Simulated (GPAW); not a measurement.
# H₂ in line between two Os chains: one junction, four ways to compute it

The conductance of H₂ in line between two Os chains at zero bias, for electrons of each energy, on one geometry (GPAW), by PBE and DZP basis; PBE and SZP basis; PBE and SZ basis; RPBE and DZP basis. SZ, SZP and DZP are atomic-orbital bases of growing size. The atoms stand where they were built, without relaxation. Spin–orbit coupling is left out. Both spins are treated alike.

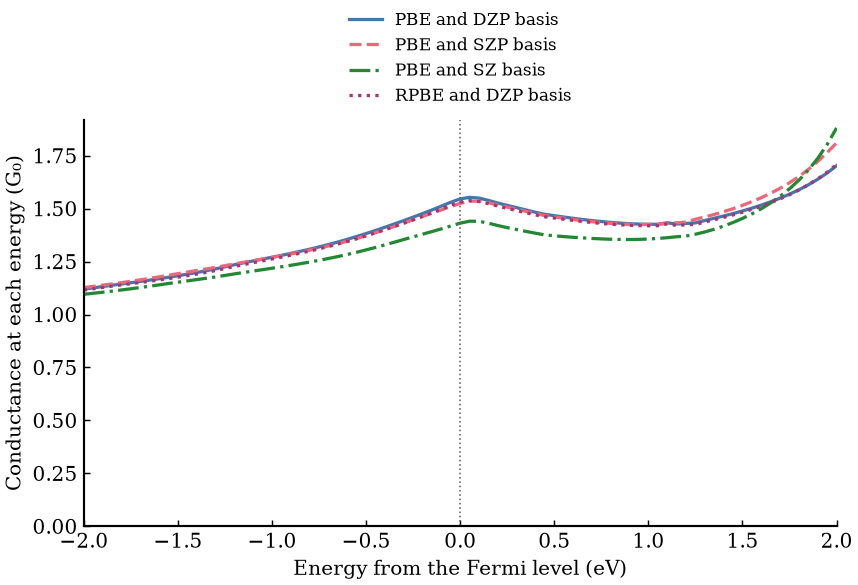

| run | conductance at the Fermi level (G₀ = 2e²/h) |
| --- | --- |
| PBE and DZP basis | 1.55 |
| PBE and SZP basis | 1.52 |
| PBE and SZ basis | 1.43 |
| RPBE and DZP basis | 1.53 |

At the Fermi level the conductances lie within 8 % of each other. Over the whole window the curves differ from the first one by 0.03, 0.07 and 0.01 (root mean square). The largest difference from the first one anywhere in the window is 0.18 G₀.

Measured cost of this study's runs, whether or not they are used above (GPAW, transmission, HOs7, 16 atoms, k-mesh 1×1×3, transverse mesh 1×1), all on 1 thread of Arm Neoverse V1, shared host:

| level | basis | wall time |
| --- | --- | --- |
| PBE, LCAO | dzp | 2.8 min |
| PBE, LCAO | szp(dzp) | 1.8 min |
| PBE, LCAO | sz(dzp) | 79 s |
| RPBE, LCAO | dzp | 2.7 min |
